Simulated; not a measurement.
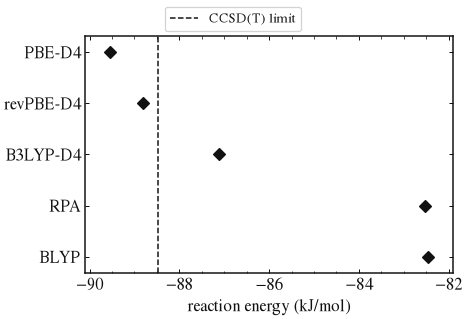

Electronic reaction energy of CH₃FMgO (C[O][Mg][F]) + HBr (Br) → MgBrF ([F][Mg][Br]) + CH₄O (CO) (SMILES in brackets) at several levels (functionals in def2-TZVPP unless a basis is named), isolated molecules at PBE0-D4 triple-zeta geometries, minima by their frequencies, no zero-point or thermal terms. The line is frozen-core CCSD(T) at the basis limit (MP2 extrapolated from triple and quadruple zeta, plus CCSD(T) less MP2 in a smaller set). RPA holds a correlation term that converges slowly with the basis, so part of the distance to the limit is basis error. No dispersion term is added to BLYP.

Question: What range do the values span, the line included?

Answer: From −89.5 kJ/mol (PBE-D4) to −82.5 kJ/mol (BLYP).

Question: Which level comes closest to the line (CCSD(T) limit), and which misses most?

Answer: Closest revPBE-D4 (−88.8 kJ/mol), against −88.5 kJ/mol; farthest BLYP (−82.5 kJ/mol).

Caveats: no scalar relativity up to krypton; outer-core shells are correlated without core-valence functions, which makes the correlated values less sure; one conformer of each flexible molecule.
